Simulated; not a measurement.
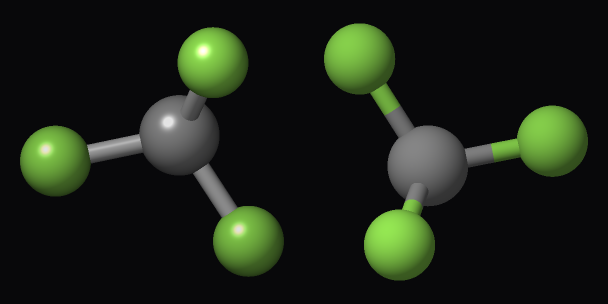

Both panels show the same species. Colours: carbon grey, fluorine green.

Charge 0, doublet. The computed structure is the end point of a PBE0-D4/def2-TZVP optimisation.

What is the molecular formula?

CF3, 4 atoms: 1 carbon and 3 fluorine.

How many bonds of each kind are drawn?

3 C–F. Sticks follow a distance rule.

How many sets of symmetry-equivalent atoms are there?

2: 1 C, 3 F.

Give the symmetry (Schoenflies symbol).

C3v.

More results for the same structure follow; atom numbers are the same in all pictures, views and colours differ.

### Geometry

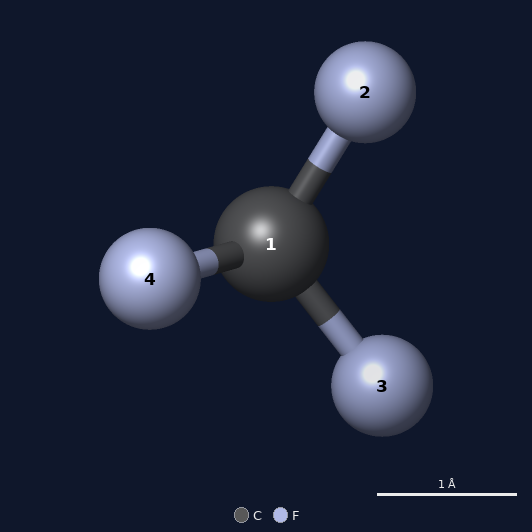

The atoms are numbered.

Which atoms are bonded, and how long are the bonds?

```json
{"bond": "C1–F2", "length (Å)": "1.313"}
{"bond": "C1–F3", "length (Å)": "1.313"}
{"bond": "C1–F4", "length (Å)": "1.313"}
```

### Electronic properties

Properties computed with UHF-CCSD(T), frozen core/def2-QZVPP.

Give the ⟨S²⟩ of the determinant at this level.

0.754.

What is the T1 diagnostic?

0.014.

### Charges

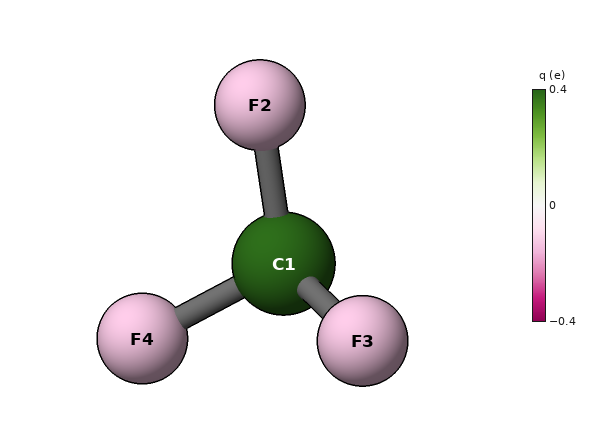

Atoms are coloured by their Mulliken charges. Level of theory: UKS PBE0-D4/def2-TZVP.

Give the Mulliken charges atom by atom.

```tsv
atom	value (e)
C1	0.39
F2	−0.13
F3	−0.13
F4	−0.13
```

### Thermal motion

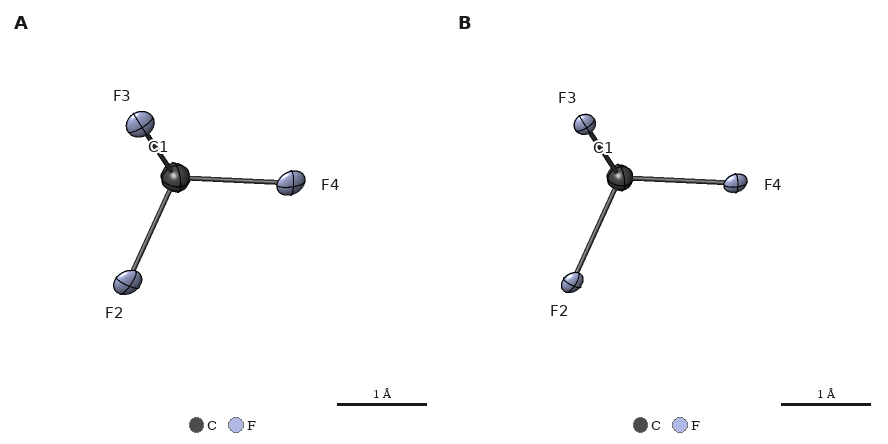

Displacement ellipsoids at the 50 % level, scaled by 3, from the internal vibrations of the free molecule (harmonic, no overall translation or rotation; no half-axis is drawn under 0.075 Å). Vibrations computed with UKS PBE0-D4/def2-TZVP. One panel is for 200 K, the other for 600 K.

Which panel is for 600 K?

A.

How much does the mean-square displacement of F3 grow, and why?

U_eq goes from 0.00056 to 0.00089 Å², a factor of 1.6. The lowest modes (from 513 cm⁻¹) begin to be excited.

Mulliken values depend strongly on the basis set and can even reverse the polarity of a bond.

Wall-clock times with 4 atoms in the input: PBE0-D4/def2-TZVP relaxation, 4.7 s on 4 threads; CCSD(T)/def2-QZVPP, 10 s on one NVIDIA H100 GPU, with 4 threads; PBE0-D4/def2-TZVP vibrational analysis, 12 s on 4 threads. They ran on 4 threads of AMD EPYC 7R13, plus one NVIDIA H100 GPU for one of the runs. Launch command of the longest: `dft run in.yaml --threads 4 --pin off --events-out ev --progress --plain --max-ram 66560MiB --backend cpu`. Each time covers all that its run computed. The hosts and some GPUs were shared with other jobs. The program was a development build.
